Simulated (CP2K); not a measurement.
Consider phosphorus trifluoride at its PBE geometry (Å).

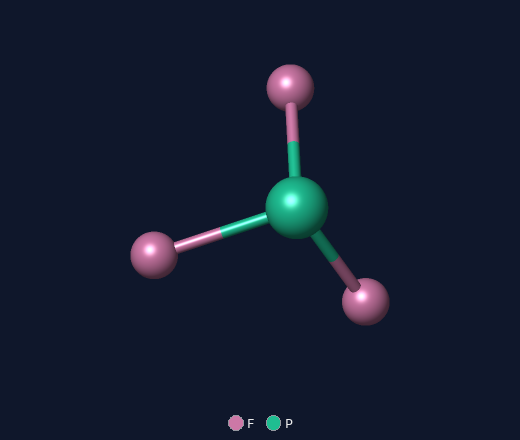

The molecule (fluorine pink, phosphorus teal).

```xyz
4

F    -0.8895   -1.0781   -0.1737
P     0.0064    0.0002    0.5873
F     1.3717   -0.2084   -0.2070
F    -0.4886    1.2864   -0.2067
```

Method: CP2K XAS_TDP, all-electron GAPW, PBEh(45%), aug-cc-pVTZ, TDA, GW2X-corrected core level, no relativity.

Predict the bright core excitations at the F K edge.

Leading lines: F1 686.57 eV. The leading line of an atom is its first one with 35 % of the strongest within 2.5 eV of its lowest line over the strength cut. Core ionisation energies at this level: F1 690.55 eV.

The first six lines of each atom computed with a strength over 0.0015:

| atom | energy (eV) | states | strength, one atom | above the computed threshold |
| --- | --- | --- | --- | --- |
| F1 (bonded to P), 3 alike | 686.57 | 1 | 0.0186 |  |
|  | 686.95 | 1 | 0.0107 |  |
|  | 688.93 | 1 | 0.0086 |  |
|  | 689.16 | 1 | 0.0093 |  |
|  | 690.28 | 1 | 0.0036 |  |
|  | 691.05 | 1 | 0.0038 | yes |

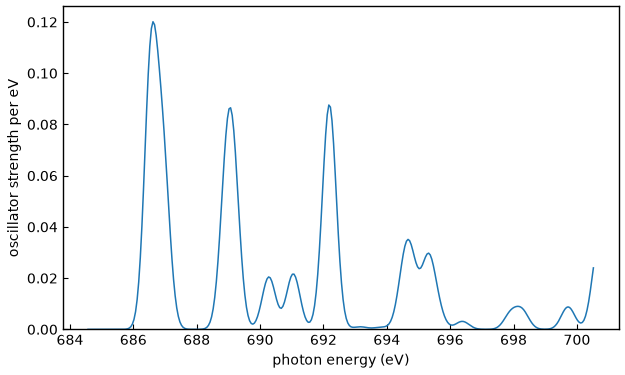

All atoms added, broadened by 0.5 eV.

Lines are vertical, at one geometry, with no vibrational structure. GW2X ionisation energies and lines can be off by 1 to 2 eV either way, and a good line position may hide errors that cancel. These values hold no scalar relativity, about 0.7 eV for F 1s. Rydberg lines, and the discretised continuum above threshold, depend on the basis and the box.

Run time: 23 s on 2 threads of Arm Neoverse V1, shared host (CP2K, core-level spectrum, PBEh(45%), all-electron, F3P, 4 atoms, basis aug-cc-pVTZ).

[Banner, clock and machine lines of the logs are left out without a mark of their own.]

[Logs are printed without paths, hosts, clocks, repeated set-up lines and the standing remarks that a program may print on its own settings, such as how far it seeks lower states.]

[Hosts, paths, dates, database ids (printed as entryN), source tags and the programs' standing remarks are cut or masked in the printed files.]
